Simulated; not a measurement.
System: LaCuSi (slab), 6 atoms in the cell.

```yaml
crystal:
  lattice:
    - [3.98635, 0.00000, 0.00000]
    - [-0.22797, -8.32224, 0.00000]
    - [0.00000, 0.00000, 13.02752]
  atoms:
    - { symbol: La, position: [0.07395, 0.99756, 0.05070] }
    - { symbol: La, position: [0.09610, 0.49395, 0.04507] }
    - { symbol: Cu, position: [0.57006, 0.22513, 0.13464] }
    - { symbol: Cu, position: [0.09904, 0.72040, 0.23496] }
    - { symbol: Si, position: [0.58614, 0.73139, 0.14575] }
    - { symbol: Si, position: [0.11156, 0.22625, 0.23990] }
```

DFT with r2SCAN, PAW plane waves, spin-polarised, 5×2×1 k mesh, 500 eV cutoff, Methfessel-Paxton smearing of 0.036 eV.

Predict the main features of the density of states.

It is a metal. The density of states at the Fermi level is about 5 per eV and cell (mean within 0.25 eV), or 0.84 per atom. By projected weight, the states within 0.3 eV of the Fermi level are La (50 %) and Si (40 %). At the Fermi level spin up gives about 2.4 and spin down about 2.6 states per eV, a polarisation (up − down)/(up + down) of about 0.0. The two spin channels differ: the cell has a net moment of 1.6 μB, with spin up in the majority.

The atoms aren't at rest in this cell (largest force 1.5 eV/Å), so the relaxed material can differ.

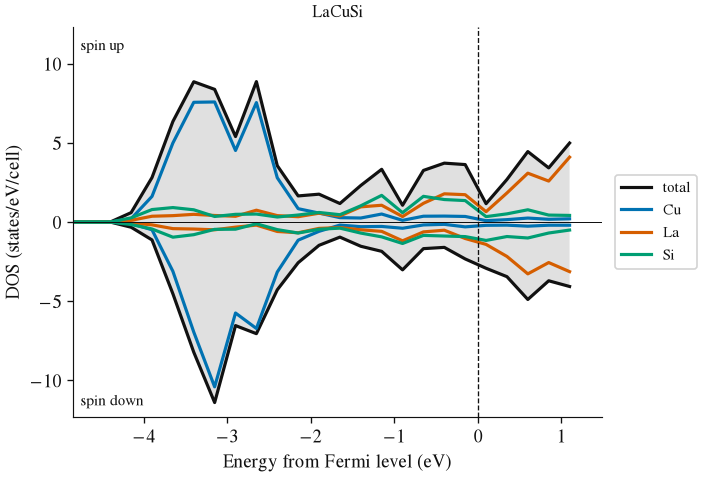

Density of states. Energies are counted from the Fermi level. The partial curves are projected on Löwdin-orthogonalised atomic shells. Spin-down states are drawn negative.

Time and hardware: the run behind this (6 atoms in its input) took 2.3 min on one thread (processor not recorded). The program was a development build.
